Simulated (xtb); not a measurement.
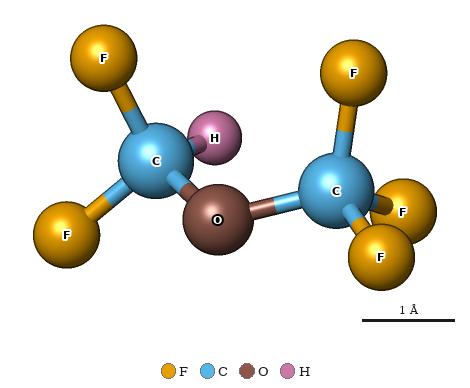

The structure (ball-and-stick view, seen at a tilt). Bond lengths as drawn: C–F 1.31 to 1.34 Å, C–H 1.10 Å and C–O 1.34 to 1.39 Å.

**C2HF5O: energy and gradient calculation**

- system: C2HF5O, SMILES FC(F)OC(F)(F)F
- method: GFN2-xTB (xtb 6.7.1)

The geometry was optimised with GFN2-xTB.

The input (input.xyz):
```
9

F      0.94493    -0.94248     1.50982
C     -0.06275    -0.98322     0.63113
F     -0.32534    -2.26161     0.38942
O      0.32420    -0.40737    -0.56930
C      0.10460     0.90565    -0.72066
F      0.75164     1.65332     0.17264
F      0.49210     1.27177    -1.92264
F     -1.19184     1.22116    -0.59002
H     -0.94904    -0.50351     1.08252
```

Launch command:
```bash
xtb input.xyz --gfn 2 --chrg 0 --json --grad > input.out
```

What the program printed:
```
* xtb version 6.7.1
   ID    Z sym.   atoms
    1    9 F      1, 3, 6-8
    2    6 C      2, 5
    3    8 O      4
    4    1 H      9

           -------------------------------------------------
          |                Calculation Setup                |
           -------------------------------------------------

          program call               : xtb input.xyz --gfn 2 --chrg 0 --json --grad
          coordinate file            : input.xyz
          omp threads                :                     1

           -------------------------------------------------
          |                 G F N 2 - x T B                 |
           -------------------------------------------------

      * Hamiltonian:
        H0-scaling (s, p, d)           1.850000    2.230000    2.230000
        zeta-weighting                 0.500000
      * Dispersion:
        s8                             2.700000
        a1                             0.520000
        a2                             5.000000
        s9                             5.000000
      * Repulsion:
        kExp                           1.500000    1.000000
        rExp                           1.000000
      * Coulomb:
        alpha                          2.000000
        third order                    shell-resolved
        anisotropic                    true
        a3                             3.000000
        a5                             4.000000
        cn-shift                       1.200000
        cn-exp                         4.000000
        max-rad                        5.000000

          ...................................................
          :                      SETUP                      :
          :.................................................:
          :  # basis functions                  33          :
          :  # atomic orbitals                  33          :
          :  # shells                           17          :
          :  # electrons                        50          :
          :  max. iterations                   250          :
          :  Hamiltonian                  GFN2-xTB          :
          :  restarted?                      false          :
          :  GBSA solvation                  false          :
          :  PC potential                    false          :
          :  electronic temp.          300.0000000     K    :
          :  accuracy                    1.0000000          :
          :  -> integral cutoff          0.2500000E+02      :
          :  -> integral neglect         0.1000000E-07      :
          :  -> SCF convergence          0.1000000E-05 Eh   :
          :  -> wf. convergence          0.1000000E-03 e    :
          :  Broyden damping             0.4000000          :
          :  net charge                          0          :
          :  unpaired electrons                  0          :
          ...................................................

 iter      E             dE          RMSdq      gap      omega  full diag
   1    -32.5426464 -0.325426E+02  0.582E+00   14.23       0.0  T
   2    -32.6288380 -0.861916E-01  0.301E+00   13.25       1.0  T
   3    -32.6307999 -0.196193E-02  0.152E+00   13.47       1.0  T
   4    -32.6313415 -0.541640E-03  0.103E-01   13.48       1.0  T
   5    -32.6313485 -0.700143E-05  0.361E-02   13.49       1.0  T
   6    -32.6313488 -0.243838E-06  0.104E-02   13.49       3.2  T
   7    -32.6313489 -0.145253E-06  0.208E-03   13.49      16.0  T
   8    -32.6313489 -0.109598E-07  0.109E-03   13.49      30.7  T
   9    -32.6313489 -0.278808E-08  0.185E-04   13.49     180.6  T
  10    -32.6313489 -0.260130E-10  0.423E-05   13.49     787.2  T

   *** convergence criteria satisfied after 10 iterations ***

         #    Occupation            Energy/Eh            Energy/eV
      -------------------------------------------------------------
         1        2.0000           -0.9381111             -25.5273
       ...           ...                  ...                  ...
        19        2.0000           -0.5859741             -15.9452
        20        2.0000           -0.5843087             -15.8998
        21        2.0000           -0.5826624             -15.8550
        22        2.0000           -0.5697830             -15.5046
        23        2.0000           -0.5668396             -15.4245
        24        2.0000           -0.5648950             -15.3716
        25        2.0000           -0.5396177             -14.6837 (HOMO)
        26                         -0.0439323              -1.1955 (LUMO)
        27                          0.0114314               0.3111
        28                          0.0174219               0.4741
        29                          0.0604354               1.6445
        30                          0.0656171               1.7855
       ...                                ...                  ...
        33                          0.2187227               5.9517
      -------------------------------------------------------------
                  HL-Gap            0.4956854 Eh           13.4883 eV
             Fermi-level           -0.2917750 Eh           -7.9396 eV

 SCC (total)                   0 d,  0 h,  0 min,  0.008 sec
 SCC setup                      ...        0 min,  0.000 sec (  1.304%)
 Dispersion                     ...        0 min,  0.000 sec (  0.591%)
 classical contributions        ...        0 min,  0.000 sec (  0.114%)
 integral evaluation            ...        0 min,  0.001 sec ( 13.534%)
 iterations                     ...        0 min,  0.004 sec ( 53.401%)
 molecular gradient             ...        0 min,  0.002 sec ( 28.960%)
 printout                       ...        0 min,  0.000 sec (  1.895%)

         :::::::::::::::::::::::::::::::::::::::::::::::::::::
         ::                     SUMMARY                     ::
         :::::::::::::::::::::::::::::::::::::::::::::::::::::
         :: total energy             -32.536793682026 Eh    ::
         :: gradient norm              0.000488730178 Eh/a0 ::
         :: HOMO-LUMO gap             13.488286062329 eV    ::
         ::.................................................::
         :: SCC energy               -32.631347125193 Eh    ::
         :: -> isotropic ES            0.091436649882 Eh    ::
         :: -> anisotropic ES          0.003884303446 Eh    ::
         :: -> anisotropic XC         -0.039203061836 Eh    ::
         :: -> dispersion             -0.004575779890 Eh    ::
         :: repulsion energy           0.094553443167 Eh    ::
         :: add. restraining           0.000000000000 Eh    ::
         :: total charge               0.000000000000 e     ::
         :::::::::::::::::::::::::::::::::::::::::::::::::::::

           -------------------------------------------------
          |                Property Printout                |
           -------------------------------------------------

    * Orbital Energies and Occupations

         #    Occupation            Energy/Eh            Energy/eV
      -------------------------------------------------------------
         1        2.0000           -0.9381111             -25.5273
       ...           ...                  ...                  ...
        13        2.0000           -0.6544586             -17.8087
        14        2.0000           -0.6348703             -17.2757
        15        2.0000           -0.6022649             -16.3885
        16        2.0000           -0.5994043             -16.3106
        17        2.0000           -0.5881120             -16.0033
        18        2.0000           -0.5864686             -15.9586
        19        2.0000           -0.5859741             -15.9452
        20        2.0000           -0.5843087             -15.8998
        21        2.0000           -0.5826624             -15.8550
        22        2.0000           -0.5697830             -15.5046
        23        2.0000           -0.5668396             -15.4245
        24        2.0000           -0.5648950             -15.3716
        25        2.0000           -0.5396177             -14.6837 (HOMO)
        26                         -0.0439323              -1.1955 (LUMO)
        27                          0.0114314               0.3111
        28                          0.0174219               0.4741
        29                          0.0604354               1.6445
        30                          0.0656171               1.7855
        31                          0.0747981               2.0354
        32                          0.1066471               2.9020
        33                          0.2187227               5.9517
      -------------------------------------------------------------
                  HL-Gap            0.4956854 Eh           13.4883 eV
             Fermi-level           -0.2917750 Eh           -7.9396 eV

     #   Z          covCN         q      C6AA      α(0)
     1   9          0.787    -0.184    11.074     3.931
     2   6          3.382     0.448    17.087     6.433
     3   9          0.788    -0.167    10.899     3.900
     4   8          1.709    -0.266    18.412     5.793
     5   6          3.246     0.629    16.412     6.562
     6   9          0.792    -0.187    11.106     3.937
     7   9          0.792    -0.153    10.760     3.875
     8   9          0.791    -0.200    11.236     3.960
     9   1          0.923     0.081     1.967     2.193

 Mol. C6AA /au·bohr⁶  :        916.079571
 Mol. C8AA /au·bohr⁸  :      18458.837209
 Mol. α(0) /au        :         40.583054

Wiberg/Mayer (AO) data.
largest (>0.10) Wiberg bond orders for each atom

 ---------------------------------------------------------------------------
     #   Z sym  total        # sym  WBO       # sym  WBO       # sym  WBO
 ---------------------------------------------------------------------------
     1   9      1.086 --     2      0.967
     2   6      3.861 --     3      0.985     1      0.967     4      0.954
                             9      0.933
     3   9      1.100 --     2      0.985
     4   8      2.191 --     5      1.014     2      0.954
     5   6      3.888 --     4      1.014     7      0.980     6      0.945
                             8      0.931
     6   9      1.093 --     5      0.945
     7   9      1.124 --     5      0.980
     8   9      1.079 --     5      0.931
     9   1      0.993 --     2      0.933
 ---------------------------------------------------------------------------

Topologies differ in total number of bonds
Writing topology from bond orders to xtbtopo.mol

molecular dipole:
                 x           y           z       tot (Debye)
 q only:       -0.422      -0.003       0.200
   full:       -0.543       0.088       0.236       1.522
molecular quadrupole (traceless):
                xx          xy          yy          xz          yz          zz
 q only:        1.092       0.884      -2.094      -1.937       0.426       1.003
  q+dip:        2.443       0.269      -3.211      -3.063       1.125       0.768
   full:        2.137       0.570      -3.079      -2.808       0.954       0.942

           -------------------------------------------------
          | TOTAL ENERGY              -32.536793682026 Eh   |
          | GRADIENT NORM               0.000488730178 Eh/α |
          | HOMO-LUMO GAP              13.488286062329 eV   |
           -------------------------------------------------

------------------------------------------------------------------------
------------------------------------------------------------------------
 total:
 *  cpu-time:     0 d,  0 h,  0 min,  0.019 sec
 * ratio c/w:     0.841 speedup
 SCF:
 *  cpu-time:     0 d,  0 h,  0 min,  0.008 sec
 * ratio c/w:     0.999 speedup
```

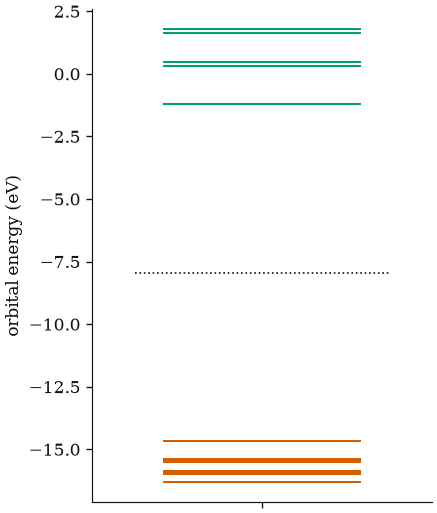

Orbital energies near the frontier; the dotted line parts filled from empty levels, and levels within 0.02 eV of each other stand side by side. Highest filled −14.68 eV, lowest empty −1.20 eV, 13.48 eV apart.

Results in brief:

| quantity | value |
| --- | --- |
| outcome | converged |
| electrons treated | 50 |
| total energy | −32.536794 hartree |
| dispersion energy | −0.004576 hartree |
| basis functions | 33 |
| largest force | 0.018 eV/Å |
| HOMO | −14.68 eV |
| LUMO | −1.20 eV |
| dipole moment | 1.52 D |
| hardware | 1 thread of Arm Neoverse N1, 98 GiB of memory available, shared host |
| peak memory | 0.074 GiB |
